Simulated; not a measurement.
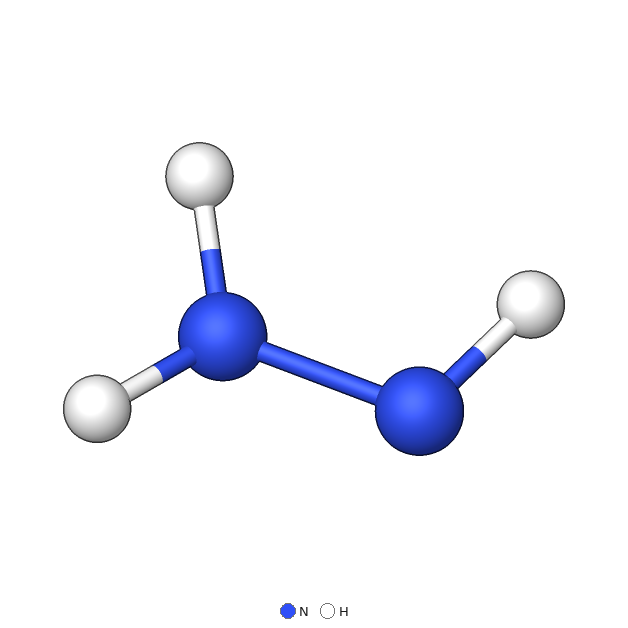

State: neutral, doublet. Harmonic vibrations computed with UKS PBE0-D4/def2-TZVP at a stationary point of the same level.

How many imaginary frequencies does it have?

A minimum: no imaginary frequency, and the lowest mode lies at 558 cm⁻¹.

How many vibrational modes are there, and where do they lie?

9 modes: 558, 706, 1145, 1284, 1486, 1668, 3451, 3514, 3657 cm⁻¹.

Timing: the PBE0-D4/def2-TZVP vibrational analysis behind this (5 atoms in its input) took 10 s of wall time on 4 threads of Arm Neoverse V1. The host was shared, so the time is rough. The program was a development build.
